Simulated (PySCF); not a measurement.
## C4H5P: single-point calculation

C4H5P, computed with M06-2X/6-31G*, RKS (PySCF 2.14.0).

The geometry comes from this level: GFN2-xTB.

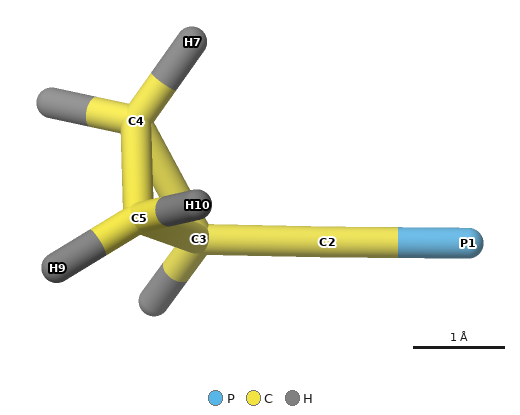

*The structure (stick view, seen at a tilt; atoms are numbered from 1 in the order of the input).*

Bond lengths as drawn: C–C 1.42 to 1.51 Å, C–H 1.08 to 1.09 Å and C–P 1.55 Å.

## The input (job.py)
```python
from pyscf import gto, dft

system = gto.M(
    atom='''
P      1.310166    -3.291601     4.767609
C      0.059640    -1.683274     2.651607
C     -1.014159    -0.193168     0.703054
C     -0.032806    -0.459922    -1.966751
C      0.551460     1.873607    -0.499228
H     -3.022333     0.172381     0.919163
H      1.474686    -1.798037    -2.283999
H     -1.388268    -0.357328    -3.487754
H     -0.395331     3.612627    -0.989744
H      2.456946     2.124732     0.186025
''',
    spin=0,
    charge=0,
    basis='6-31g*',
    unit='bohr',
    verbose=3,
    max_memory=1860,
)

ks = dft.RKS(system)
ks.xc = 'm06-2x'
ks.conv_tol = 1e-10
ks.grids.level = 4
ks.kernel()
if not ks.converged:
    ks = ks.newton().run(ks.mo_coeff, ks.mo_occ)

etot = ks.e_tot
print('E = %.10f Eh' % etot)
```

Hardware: 1 thread of Arm Neoverse V1, 24 GiB of memory available, shared host.

Launch command:
```bash
OMP_NUM_THREADS=1 python job.py
```

## Log
```
converged SCF energy = -496.592299295115
E = -496.5922992951 Eh
```

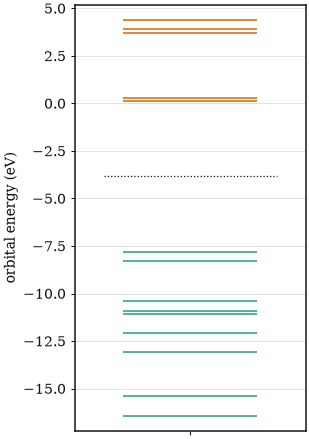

*Orbital energies near the frontier; the dotted line parts filled from empty levels, and levels within 0.02 eV of each other stand side by side.*

Highest filled −7.80 eV, lowest empty 0.14 eV, 7.94 eV apart.

## Summary

```json
{"quantity": "outcome", "value": "converged"}
{"quantity": "total energy", "value": "−496.592299 hartree"}
{"quantity": "basis functions", "value": "84"}
{"quantity": "HOMO", "value": "−7.80 eV"}
{"quantity": "LUMO", "value": "0.14 eV"}
{"quantity": "dipole moment", "value": "2.21 D"}
{"quantity": "wall time", "value": "32 s"}
{"quantity": "peak memory", "value": "0.46 GiB"}
```
